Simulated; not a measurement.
**CH2AlFOSe: energies of removing a hydrogen, by script**

A script is to give energies of removing a hydrogen; the system is CH2AlFOSe. SMILES: F[C]1([SeH])[O][AlH]1.

All numbers are computed with an electronic-structure code through its Python package. Level of theory: PBE0+D3(BJ)/def2-TZVP.

## (1) Starting point

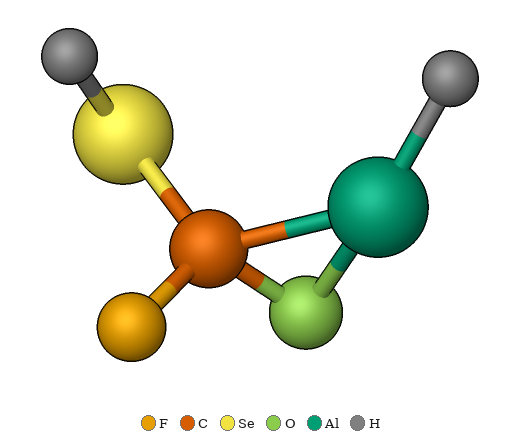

The structure that the script starts from, seen from a chosen angle (fluorine amber, carbon orange, selenium yellow, oxygen green, aluminium teal, hydrogen grey).

No structure file is read: the coordinates are typed or built in the script.

## (2) The code

The input, ch2alfose_bde.py:

```python
import dft as az
from ase import Atoms


def energy(molecule, charge=0, unpaired=0):
    calc = (
        molecule.calculation()
        .basis(gaussian="def2-TZVP")
        .functional("pbe0", dispersion="d3bj")
        .scf(lower_state_search="light")
    )
    if charge:
        calc = calc.charge(charge)
    if unpaired:
        calc = calc.spin("collinear", total=unpaired)
    return calc.run().report["free_energy_ev"]

def without(molecule, index):
    rest = az.Crystal.molecule()
    for i, site in enumerate(molecule.cartesian_sites):
        if i != index:
            rest = rest.atom(site.symbol, site.position_ang)
    return rest

atoms = Atoms(["F", "C", "Se", "O", "Al", "H", "H"], positions=[
    (-0.1089, -1.8723, 0.5189),
    (-0.3754, -0.5195, 0.1259),
    (-0.839, 0.7546, 1.518),
    (-1.1911, -0.419, -0.9583),
    (0.4318, 0.1286, -1.5036),
    (0.6021, 0.6169, 2.1251),
    (1.5418, 1.2426, -1.8715),
])
geometry = az.Crystal.molecule_from_ase(atoms)

whole = energy(geometry, 0)
hydrogen = energy(az.Crystal.molecule().atom("H", (0, 0, 0)), 0, 1)
print(f"E(molecule) = {whole:.5f} eV, E(H) = {hydrogen:.5f} eV")
for index in [5, 6]:
    radical = energy(without(geometry, index), 0, 1)
    print(f"H{index}: homolysis {96.485332 * (radical + hydrogen - whole):.1f} kJ/mol")
    anion = energy(without(geometry, index), -1)
    print(f"H{index}: loss of a proton {96.485332 * (anion - whole):.1f} kJ/mol")
```

## (3) What the engine is handed

The package turns the script's settings into the engine's input (first run):

```yaml
crystal:
  periodic: [false, false, false]
  atoms:
    - { symbol: F, position_ang: [-0.1089, -1.8723, 0.5189] }
    - { symbol: C, position_ang: [-0.3754, -0.5195, 0.1259] }
    - { symbol: Se, position_ang: [-0.839, 0.7546, 1.518] }
    - { symbol: O, position_ang: [-1.1911, -0.419, -0.9583] }
    - { symbol: Al, position_ang: [0.4318, 0.1286, -1.5036] }
    - { symbol: H, position_ang: [0.6021, 0.6169, 2.1251] }
    - { symbol: H, position_ang: [1.5418, 1.2426, -1.8715] }
basis:
  gaussian:
    orbitals: def2-TZVP
hamiltonian:
  xc: pbe0
  dispersion: d3bj
scf:
  lower_state_search: light
```

## (4) Running it

Command:

```
$ python ch2alfose_bde.py
```

What it wrote:

```text
E(molecule) = -77763.97890 eV, E(H) = -13.63389 eV
H5: homolysis 286.2 kJ/mol
H5: loss of a proton 1411.8 kJ/mol
H6: homolysis 209.7 kJ/mol
H6: loss of a proton 1329.7 kJ/mol
```

Wall time 42 s (1 thread of Intel Xeon 6975P-C (Granite Rapids), shared host); peak memory 0.68 GiB.

## (5) What changed from run to run

The engine's inputs for some of the other runs:

Run 4, against run 1:

```diff
@@ -9 +8,0 @@
-    - { symbol: H, position_ang: [0.6021, 0.6169, 2.1251] }
@@ -16,0 +16 @@
+total_charge: -1.0
```

Run 5, against run 1:

```diff
@@ -10 +9,0 @@
-    - { symbol: H, position_ang: [1.5418, 1.2426, -1.8715] }
@@ -16,0 +16,3 @@
+magnetization:
+  spin_polarized: true
+  initial_magnetization: 1.0
```

Run 6, against run 1:

```diff
@@ -10 +9,0 @@
-    - { symbol: H, position_ang: [1.5418, 1.2426, -1.8715] }
@@ -16,0 +16 @@
+total_charge: -1.0
```

## (6) What the script built

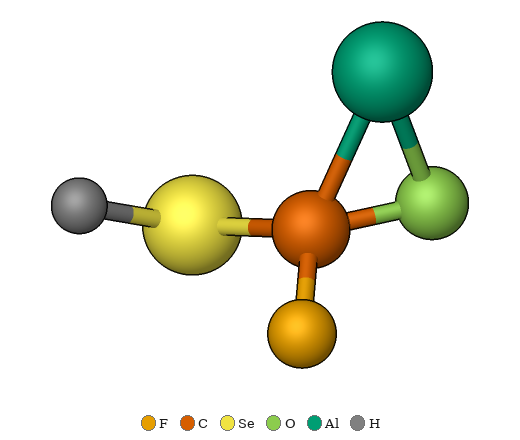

The system of run 6 as the script built it (6 atoms; fluorine amber, carbon orange, selenium yellow, oxygen green, aluminium teal, hydrogen grey).

## (7) The runs side by side

The 6 runs, in the order started:

| run | system | unpaired or total moment | energy (eV) | <S²> | SCF cycles | CPU time (s) |
| --- | --- | --- | --- | --- | --- | --- |
| 1 | CH2AlFOSe | not set | -77763.9789 | 0.00 | 22 | 4.2 |
| 2 | H | 1 | -13.6339 | 0.75 | 8 | 0.03 |
| 3 | CHAlFOSe | 1 | -77747.3783 | 0.78 | 47 | 18 |
| 4 | CHAlFOSe, charge -1 | not set | -77749.3467 | 0.00 | 22 | 4.1 |
| 5 | CHAlFOSe | 1 | -77748.1718 | 0.77 | 31 | 11 |
| 6 | CHAlFOSe, charge -1 | not set | -77750.1978 | 0.00 | 18 | 3.6 |

Totals carry meaning only in balanced differences at one level of theory.

## (8) Summary of results

```
                                              quantity                              value
weakest bond to hydrogen among those tried (homolysis)  H6 (counted from 0), 209.7 kJ/mol
            easiest loss of a proton among those tried                  H6, 1329.7 kJ/mol
                                         runs compared                                  6
```

In words: Atoms are numbered as in the script, from 0. The fragments aren't relaxed and zero-point energy is left out, so these aren't bond dissociation enthalpies. Losing a bare proton in the gas phase costs far more than homolysis, as charges must be parted. All 6 runs converged (8 to 47 cycles). Notes:
- The geometry is a force-field or estimated start, not a minimum of this method, and the basis set is short of its limit. All parts are taken at fixed geometry, without zero-point energy.
- The spin-orbit lowering of heavy atoms is left out.
- Anions want diffuse functions, which this basis lacks.
